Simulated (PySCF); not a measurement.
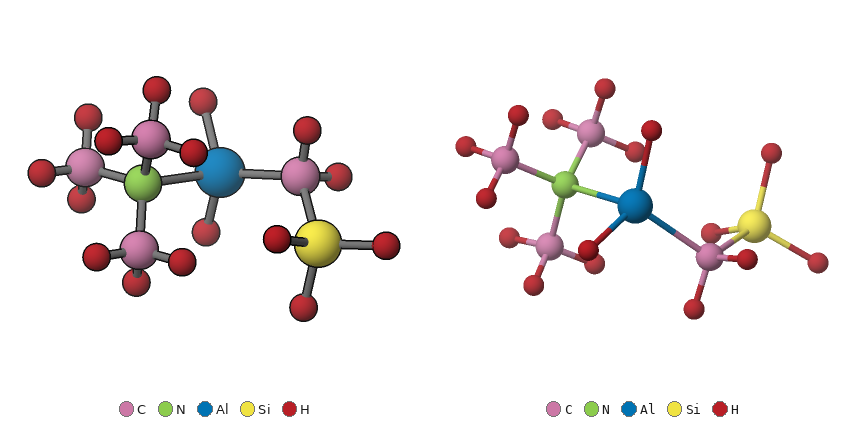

The same structure drawn twice, from different directions.

The geometry was computed by an optimisation with PBE0-D3(BJ)/def2-SVP. No frequency run is at hand to confirm it as a minimum.

Which formula does it have?

Answer. C₄H₁₆AlNSi, 23 atoms: 4 carbon, 16 hydrogen, 1 aluminium, 1 nitrogen and 1 silicon.

Which point group does it belong to?

Answer. C1.

How many bonds of each kind are drawn?

Answer. 11 C–H, 3 C–N, 3 Si–H, 2 Al–H, 1 Al–N, 1 C–Al, 1 C–Si.

More results for the same structure follow; atom numbers are the same in all pictures, views and colours differ.

**Shape**

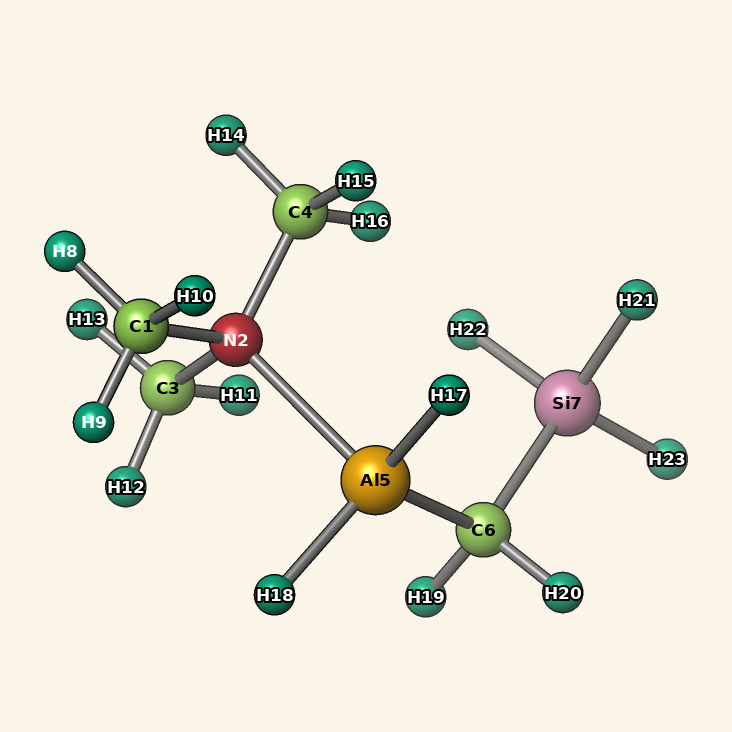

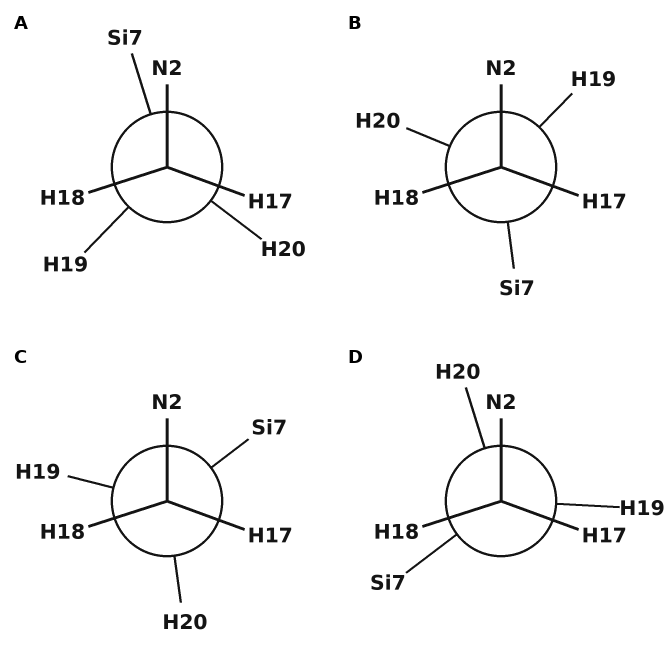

Depth is shown by fading: the farther an atom, the more it takes the colour of the background. Bonds that would overlap in a projection are set slightly apart. No frequency run is at hand to confirm it as a minimum.

Which Newman projection shows the view along Al5–C6, with Al5 in front?

Answer. C. The torsion angle N2–Al5–C6–Si7 is 53°, synclinal (gauche).

**NMR shielding**

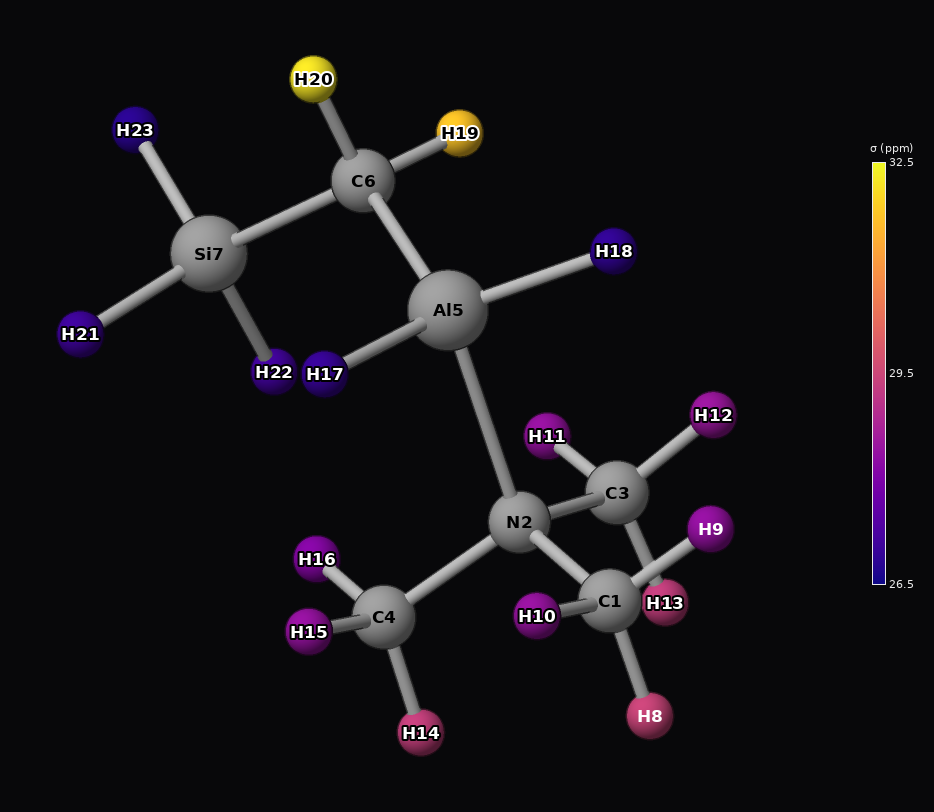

Atoms are coloured by their isotropic NMR shieldings (H only, the others grey). No frequency run is at hand to confirm it as a minimum. Properties computed with GIAO KT2/pcSseg-1 NMR shielding, non-relativistic, gas phase (PySCF 2.14.0).

Give the isotropic NMR shieldings of the H atoms atom by atom.

```csv
atom,σ (ppm)
H8,29.47
H9,28.39
H10,28.43
H11,28.41
H12,28.51
H13,29.34
H14,29.38
H15,28.41
H16,28.15
H17,26.98
H18,26.92
H19,31.76
H20,32.23
H21,27.07
H22,27.12
H23,26.81
```

**Excitation**

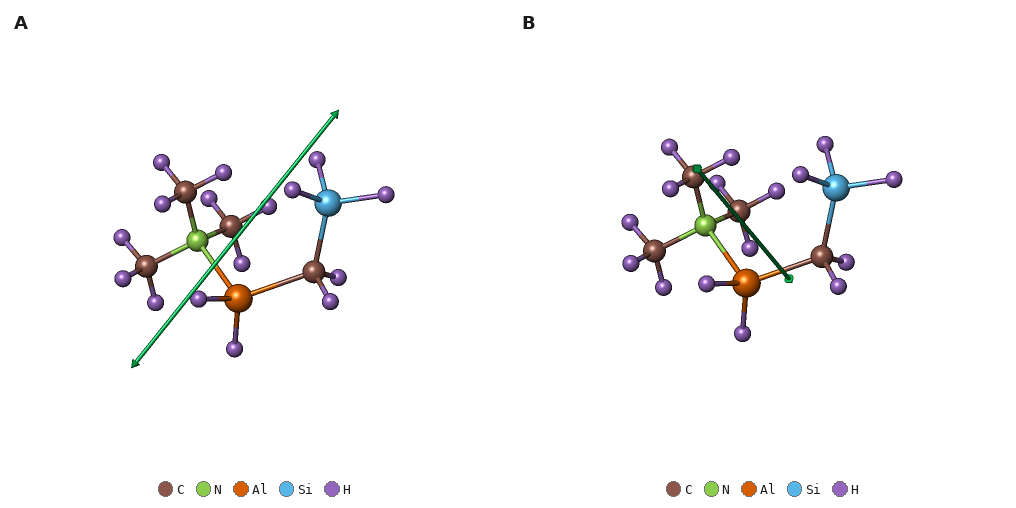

The double arrows show the directions of two transition dipoles from the ground state (lengths mean nothing). No frequency run is at hand to confirm it as a minimum. Properties computed with TDDFT B3LYP/def2-SVPD, vertical, gas phase, core orbitals frozen in the response (PySCF 2.14.0).

One belongs to singlet state 2 and one to singlet state 5. Which is which?

Answer. A: state 5, 6.95 eV (178 nm), oscillator strength 0.042, mainly HOMO → LUMO+2 (weight 0.76).
B: state 2, 6.38 eV (194 nm), oscillator strength 0.017, mainly HOMO−1 → LUMO (weight 0.95).

**Quadrupole coupling**

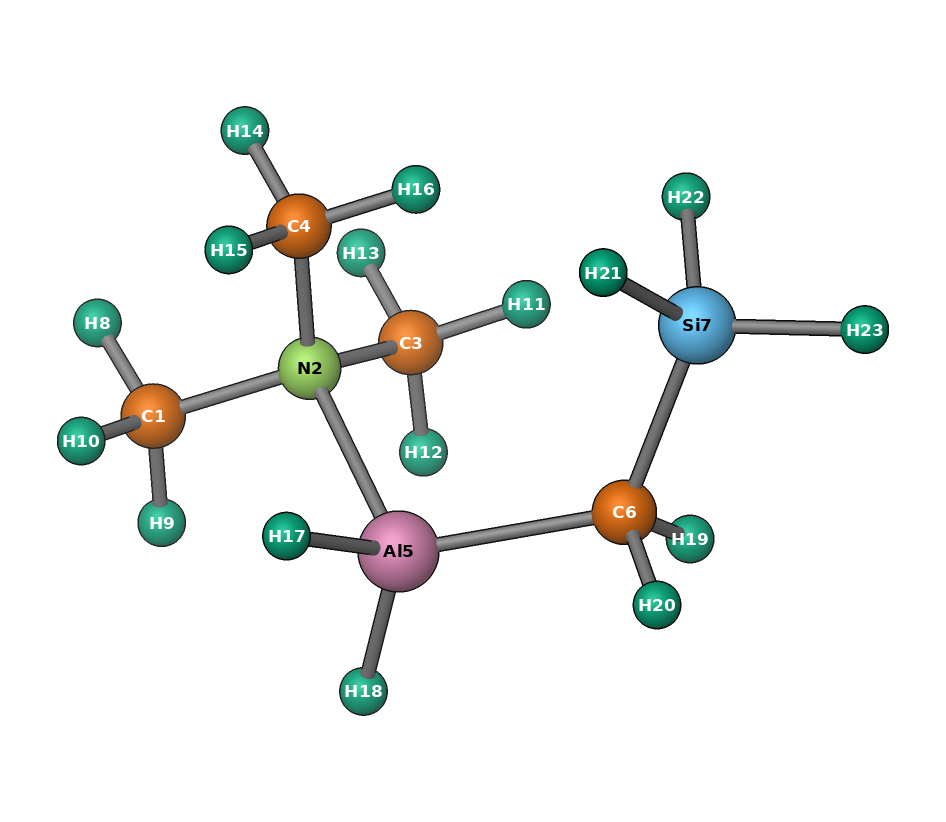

No frequency run is at hand to confirm it as a minimum. Electric field gradients from the ground-state density, PBE0/pcSseg-1 (PySCF 2.14.0), non-relativistic apart from any core potentials.

Give the largest field-gradient component, the quadrupole coupling constant and the asymmetry for 14N at N2 (Q = 20.44 mb), 27Al at Al5 (Q = 146.6 mb).

```json
{"atom": "N2", "V_zz (a.u.)": "−0.833", "e²qQ/h (MHz)": "−4.00", "η": "0.01"}
{"atom": "Al5", "V_zz (a.u.)": "0.775", "e²qQ/h (MHz)": "26.7", "η": "0.10"}
```

**Charges**

The questions are on Hirshfeld charges. No frequency run is at hand to confirm it as a minimum. Level of theory: PBE0/pcSseg-1, gas phase (PySCF 2.14.0).

Give the Hirshfeld charges atom by atom.

| atom | value (e) |
| --- | --- |
| C1 | −0.05 |
| N2 | −0.02 |
| C3 | −0.05 |
| C4 | −0.05 |
| Al5 | 0.33 |
| C6 | −0.31 |
| Si7 | 0.28 |
| H8 | 0.05 |
| H9 | 0.06 |
| H10 | 0.06 |
| H11 | 0.06 |
| H12 | 0.06 |
| H13 | 0.05 |
| H14 | 0.05 |
| H15 | 0.06 |
| H16 | 0.05 |
| H17 | −0.20 |
| H18 | −0.20 |
| H19 | 0.03 |
| H20 | 0.04 |
| H21 | −0.09 |
| H22 | −0.09 |
| H23 | −0.09 |

Wall-clock times with 23 atoms in the input: KT2/pcSseg-1 NMR shielding, 1.7 min; PBE0/pcSseg-1 NMR shielding, 1.7 min; PBE0-D3(BJ)/def2-SVP geometry optimisation, 9.6 min; TDDFT B3LYP/def2-SVPD, 11 min. They ran on one thread of Arm Neoverse N1. The times give a sense of scale, and aren't a controlled comparison. The hosts were shared with other jobs, which can slow a run.
